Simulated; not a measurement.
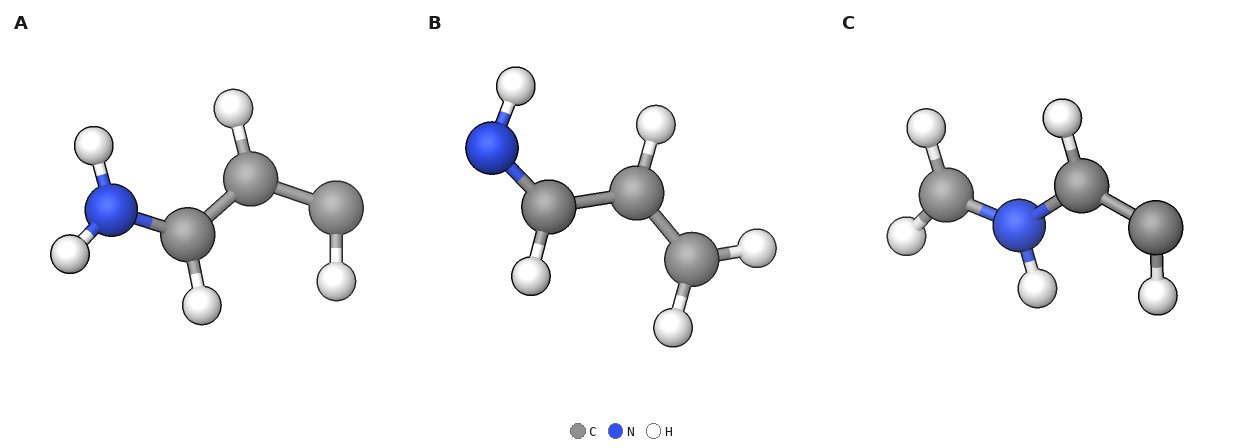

3 stationary structures of one formula. Geometries: PBE0-D4/def2-TZVP. Electronic energies: RHF-CCSD(T) (frozen core)/def2-TZVPP, without zero-point energy. No frequency run is at hand to confirm each as a minimum. Each is one conformer, not always the lowest.

**Rank them by energy, lowest first.**

B is lowest; A lies 61.5 kcal/mol above it, C lies 76.9 kcal/mol above it.

Run times: 3 timed runs behind this (CCSD(T)/def2-TZVPP; inputs of 9 atoms) took 50 to 63 s of wall time each, on 2 threads of Intel Xeon Platinum 8259CL. The hosts were shared with other jobs. The program was a development build.
